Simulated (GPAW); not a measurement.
# Deformation density of HfN

HfN in the cubic space group Fm3̄m, with a = 4.549 Å. The map shows the electron density less that of free, spherical, neutral atoms set at the same places, in a plane through a Hf atom and its nearest N neighbour. It comes from a density by PBE in GPAW (a 550 eV cutoff and 7 × 7 × 7 k-points). The cell and the atoms were relaxed with PBE first. Red marks more electrons than in the free atoms, blue fewer; grey discs hide the 0.65 Å about each nucleus in or near the plane.

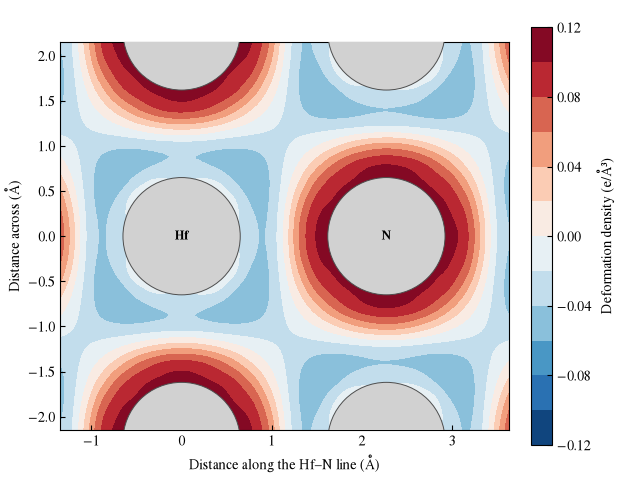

Hf and N are 2.27 Å apart. Halfway between them the deformation density is −0.001 e/Å³. A shell of extra density surrounds N, while Hf is ringed by a deficit. Counted over the region closer to an atom than to any other, the charges are N −0.43 e and Hf +0.43 e (positive where electrons were lost). Charges counted in this way are much smaller than oxidation numbers. In the whole cell, more than half an ångström from the nuclei, the deformation density runs from −0.065 to 0.139 e/Å³.

Unless a measurement is named, the values are calculated.

The run (GPAW, SCF and density, PBE, HfN, 2 atoms, k-mesh 7×7×7, cutoff 550 eV) took 4.4 s on 4 MPI ranks of Arm Neoverse V2, shared host.
